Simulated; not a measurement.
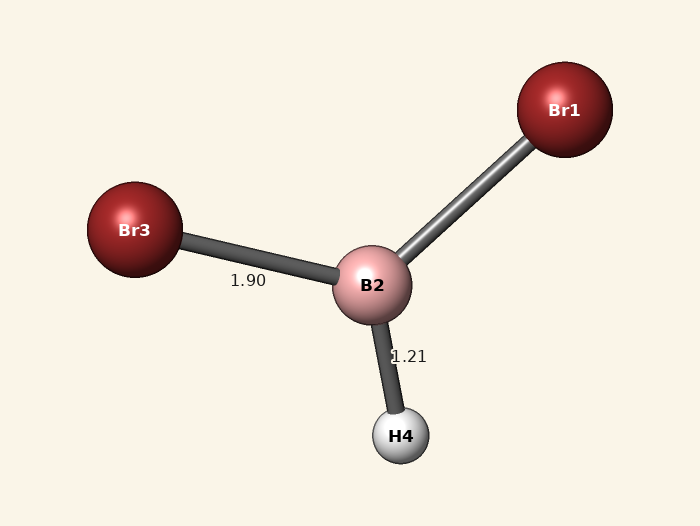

The numbers beside the sticks are distances in Å. Sticks don't show bond order. Computed geometry: PBE-D4/def2-SVP optimisation. No frequency run is at hand to confirm it as a minimum.

> Which of the marked bonds are single, double, triple or aromatic?

B2–Br3 single; B2–H4 single.

> Give the structure as SMILES.

BrBBr

Cost: the calculation behind this (4 atoms in its input) took 2.7 s of wall time on 4 threads of Arm Neoverse V1. The host was shared, and the program was a development build.
